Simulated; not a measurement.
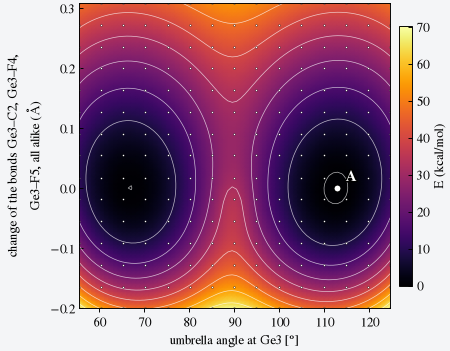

CF₂GeN, SMILES N#[C][Ge]([F])[F], spin multiplicity 2. Coordinates scanned: (1) umbrella angle at Ge3 (between each of its bonds and their common axis; 90 is planar); (2) change of the bonds Ge3–C2, Ge3–F4, Ge3–F5, all alike. Nothing is relaxed (all other coordinates rigid). Grid: 15 × 15 points. Points are written as (first, second). Energies are in kcal/mol, from the lowest grid point. All numbers below come from UKS PBE-D4/def2-SVP.

The picture shows a smooth colour map with a few white contour lines, dots at the grid points, the point A. Between grid points the surface is interpolated.

Q: Find the lowest pass out of the well at A.

A: The easiest path leads from the well at about (113°, 0.00 Å) to the well at about (67°, 0.00 Å), about 0.54 kcal/mol higher. Its highest point lies about 29 kcal/mol above the bottom of the first well on the interpolated surface, at about (90°, 0.07 Å). The start is the relaxed structure and all else is held, so a fully relaxed path at this level can only be lower.

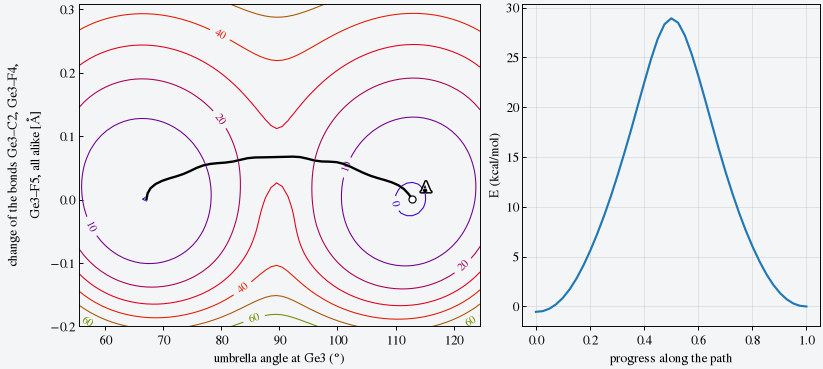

In the figure: contour lines labelled in kcal/mol, a line along the lowest path, the energy along the path at the right. Between grid points the surface is interpolated.

Run time: the run behind this (5 atoms in its input) took 18 min on one thread of Arm Neoverse V2. Command: `dft run input.yaml --threads 1 --pin off --max-ram 2560MiB --backend cpu --events-out ev --progress --plain --runs-dir out`. The host was shared, so the time is rough. The program was a development build.
